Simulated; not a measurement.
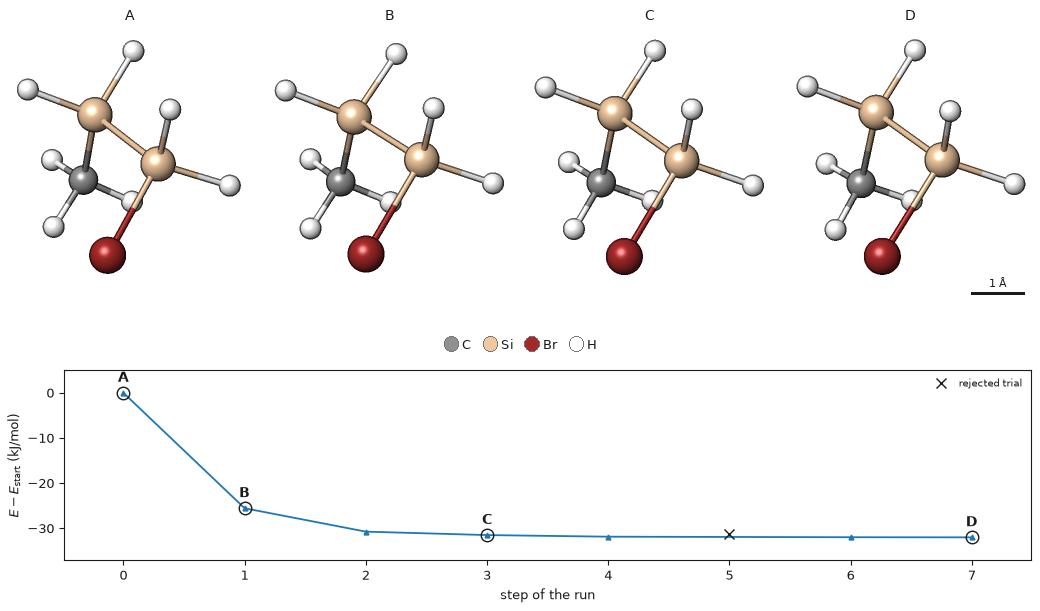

Frames of a relaxation of CH₇BrSi₂ (coarse preliminary run), marked on the history of the run. Style: ball-and-stick. Shown from a free direction.

The start comes from a force field.

Level of theory: RKS PBE-D4/def2-SVP. Settings: force threshold 0.03 eV/Å; at most 200 steps.

Q: What happens along the run?

A: The energy falls by 32.0 kJ/mol in 6 accepted moves (7 points after the start). Largest force component: 2.5 eV/Å at the start, 0.011 eV/Å at the end. The line search rejected the trial step at point 5 of the run, counted from 0. The Br atom moves most after the best rigid fit: 0.18 Å. By element the largest moves are Br 0.18 Å, H 0.13 Å, Si 0.11 Å, C 0.10 Å. Among the contacts that change: Br–Si 2.157 → 2.263 Å, C–Si 1.787 → 1.892 Å, H–Si 1.444 → 1.506 Å, Si–Si 2.294 → 2.352 Å. Among the angles between lasting bonds that change: Si–Si–Br 113.2° → 106.0°, Si–C–H 115.9° → 110.8°, H–C–H 103.7° → 108.5°. From step 0 to 1: an H atom moves most (0.13 Å), energy −25.5 kJ/mol. From step 1 to 3: an H atom moves most (0.12 Å), energy −5.94 kJ/mol. From step 3 to 7: the Br atom moves most (0.12 Å), energy −0.51 kJ/mol.

| step | E − E(0), kJ/mol | largest force component, eV/Å | note |
| --- | --- | --- | --- |
| 0 | 0.00 | 2.5083 |  |
| 1 | -25.55 | 1.2040 |  |
| 2 | -30.73 | 0.3463 |  |
| 3 | -31.49 | 0.1580 |  |
| 4 | -31.85 | 0.0421 |  |
| 5 | -31.35 | 0.1833 | rejected |
| 6 | -31.97 | 0.0114 |  |
| 7 | -31.99 | 0.0106 |  |

Time and hardware: the run behind this (11 atoms in its input) took 12 s of wall time on 4 threads of Arm Neoverse V1. The command was `dft run in.yaml --threads 4 --pin off --events-out ev --progress --plain --max-ram 10444MiB`. The host was shared, and the program was a development build.
